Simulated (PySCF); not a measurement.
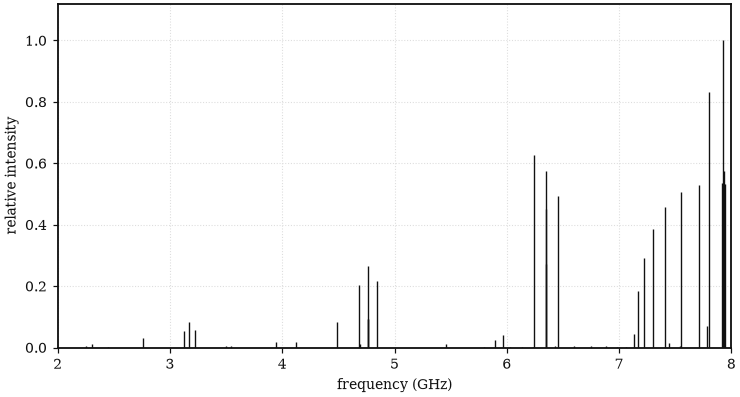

Simulated rotational absorption lines between 2 and 8 GHz at 3 K: rigid rotor with the equilibrium constants and dipole of one optimised conformer (PBE0-D3(BJ)/def2-SVP, PySCF), commonest isotopes; no centrifugal distortion, hyperfine structure, internal rotation or nuclear-spin weights; lines within 1 MHz of each other are summed.

Which molecule gives this spectrum?
A. C₅H₁₀F₂O, SMILES CC[C@H](OC)C(F)F
B. C₄H₇AlO, SMILES C#[C][AlH][O]CC, singlet
C. CH₁₀OSi₃, SMILES CO[SiH2][SiH2][SiH3]
D. C₅H₆AuP (Au(phosphinine)H), SMILES [H][Au]<-[p]1ccccc1, singlet

Answer. Option C. Rotational constants A, B, C = 7.935, 0.8200, 0.7670 GHz, |μa|, |μb|, |μc| = 0.86, 0.66, 0.06 D.

Note: coarse grid, loose stop and no frequency check, small forces are noise and the end may be a saddle.

Time and hardware: 4 timed runs behind this (PBE0-D3(BJ)/def2-SVP geometry optimisation; inputs of 13 to 18 atoms) needed 3.2 to 4 min of wall time each, on one thread of Intel Xeon Platinum 8259CL or Intel Xeon at 2.5 GHz. The hosts were shared, so the times are rough.
